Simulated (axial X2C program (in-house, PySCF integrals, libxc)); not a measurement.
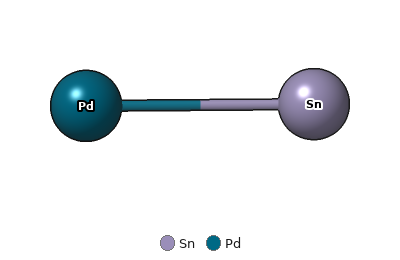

*The molecule at the reference distance of 2.401 Å.*

# Relativistic diatomic calculation, with input and output: SnPd

System: SnPd, single determinant with M_S = 0 and |Λ| = 0.
Method: PBE0, spin-free X2C-1e, Sn dyall-cv3z, Pd dyall-cv3z (cores contracted) (axial X2C program (in-house, PySCF integrals, libxc)).

## The input
```
{"zs": [50, 46], "q": 0, "bas": ["dyall-cv3z", "dyall-cv3z"], "levels": ["PBE0", "HF", "M06"], "cc": true, "r0": 2.6, "thr": -1.0, "nmax": 90, "npts": 10, "nst": 2, "ntry": 6}
```

The line is the task of a batch: nuclear charges, charge, bases, the levels to run, a first guess of the distance and further settings. This report covers PBE0 without spin-orbit coupling. The log is that of the reference distance 2.401 Å, started from orbitals converged before.

Hardware: 1 thread of AMD EPYC (Zen 3), 24 GiB of memory available, shared host.

Launched within a batch (the task file carries these settings):
```bash
python <driver script> task.json out
```

## Output
```
spin-free X2C-1e  PBE0
basis functions 279  fitting functions 1322  grid points 5805
iter        total energy     max residual
   1     -11221.309500353     2.69e-05
   2     -11221.309500360     7.93e-06
converged
one-electron -16464.33596149  Coulomb 5047.49813105  exact exchange -76.66516460  xc functional -234.72345040  nuclear repulsion 506.91694507
```

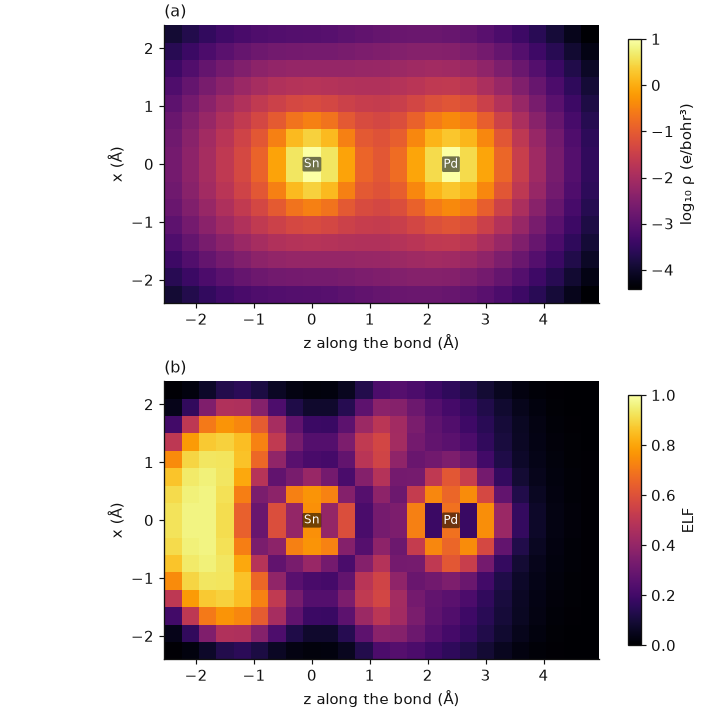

*(a) electron density on a logarithmic scale; (b) electron localisation function, in a plane that holds the axis, at 2.40 Å, on points 0.3 Å apart (one half computed, the other mirrored); the structure near the nuclei is finer than these points.*

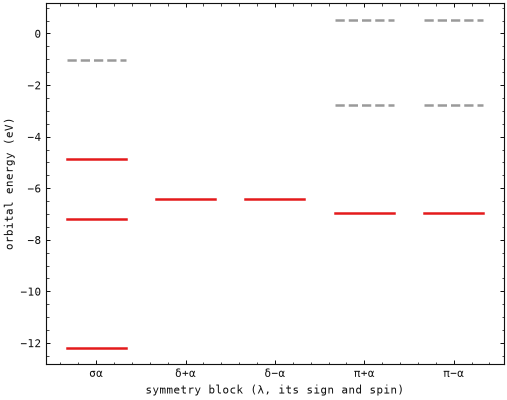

*Orbital energies near the frontier at 2.40 Å, filled (solid) and empty (dashed); a label such as π−α means λ = −1 and α spin, and the β levels equal the α ones.*

The highest filled orbital (σα; 55 % Sn p, 31 % Pd s) lies at −4.88 eV, the lowest empty one (π+α; 71 % Sn p, 13 % Pd d) at −2.76 eV.

## What the run reported

```
   quantity                                        value
    outcome  not converged in a step after the SCF shown
  wall time                                        9.7 s
peak memory                                     0.93 GiB
```

## Diagnosis

The SCF whose log is shown converged, but a later step did not. The run therefore gave no full result.
